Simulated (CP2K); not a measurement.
# Trimethylamine: N 1s absorption

Trimethylamine (C₃H₉N) as a free molecule: its N 1s excitations, computed by linear-response time-dependent DFT in CP2K (PBE with 45 % exact exchange, aug-cc-pVDZ basis) at a relaxed geometry; the core level is corrected by the GW2X method. Each line is drawn as a Gaussian of 0.5 eV full width. The dashed line marks the ionisation threshold.

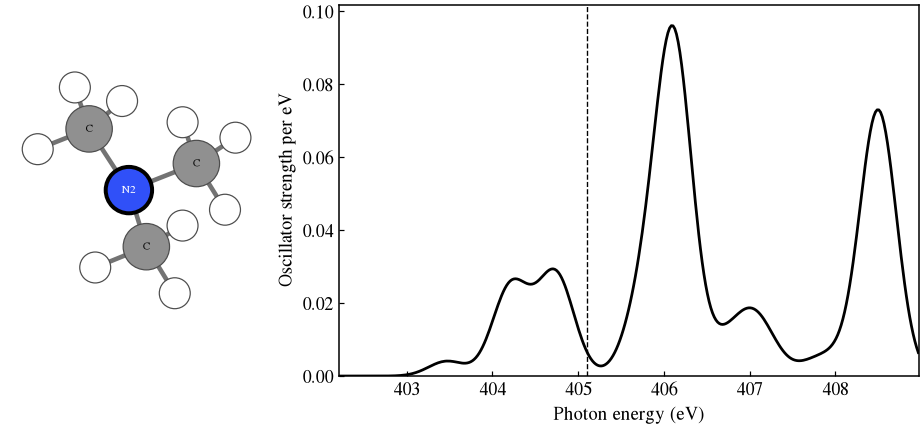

The first maximum, a weak one, lies at 403.5 eV, 1.6 eV below the threshold at 405.1 eV. N 1s lines computed in this way usually lie within about 1 eV of measured ones; vibrations are left out. Lines above the threshold stand for a continuum and depend on the basis set.

Cost of the run (CP2K, core-level spectrum, PBEh(45%), all-electron, C3H9N, 13 atoms, basis aug-cc-pVDZ): 13 s of wall time on 4 threads of Arm Neoverse V1, shared host.
